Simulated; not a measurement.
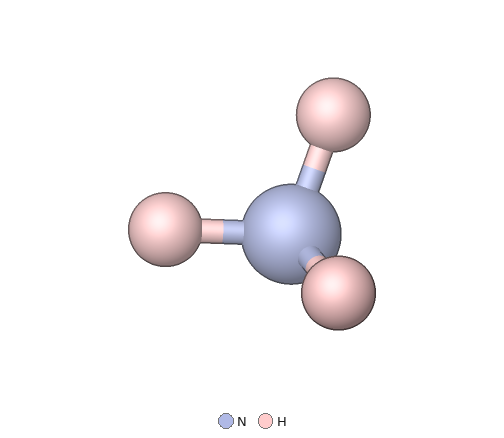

Rendered structure (ball-and-stick style).

**What is the molecular formula?**

NH3, 4 atoms: 1 nitrogen and 3 hydrogen.

**Which point group does it belong to?**

C3v.

**How many atoms are distinct by symmetry?**

2: 1 N, 3 H.

More results for the same structure follow; atom numbers are the same in all pictures, views and colours differ. Computed geometry: PBE0-D4/def2-TZVP optimisation.

Electronic properties

Properties computed with RKS PBE0-D4/def2-TZVPP.

**Give the LUMO energy (Kohn–Sham orbital) at this level.**

1.03 eV.

**Estimate the HOMO energy (Kohn–Sham orbital).**

−7.58 eV.

Thermal motion

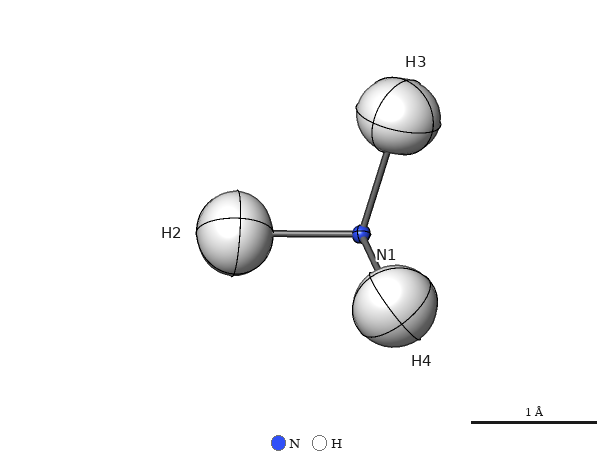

Displacement ellipsoids at the 50 % level, enlarged 3 times, from the internal vibrations of the free molecule (harmonic, no overall translation or rotation; no half-axis is drawn under 0.075 Å). Vibrations computed with RKS PBE0-D4/def2-TZVP. Temperature: 298 K.

**Which atom has the largest mean-square displacement?**

H2, H3, H4, with U_eq = 0.0051 Å².

List U_eq and the three principal root-mean-square amplitudes for each kind of atom.

| atom | U_eq (Å²) | rms amplitudes (Å) |
| --- | --- | --- |
| N1 | 0.00011 | 0.008, 0.008, 0.014 |
| H2, H3, H4 | 0.0051 | 0.066, 0.074, 0.074 |

Vibrations

Harmonic vibrations computed with RKS PBE0-D4/def2-TZVP at a stationary point of the same level.

**List the wavenumbers.**

6 modes: 1031, 1670, 1670, 3502, 3631, 3631 cm⁻¹.

Wall times with 4 atoms in the input: PBE0-D4/def2-TZVPP, 0.4 s; PBE0-D4/def2-TZVP relaxation, 1.9 s; PBE0-D4/def2-TZVP vibrational analysis, 3.4 s. They ran on 8 threads of Intel Xeon at 2.5 GHz. Launch command: `dft run in.yaml --threads 8 --pin off --events-out ev --progress --plain --max-ram 19148MiB`. This isn't a like-for-like benchmark. The hosts were shared, and the program was a development build.
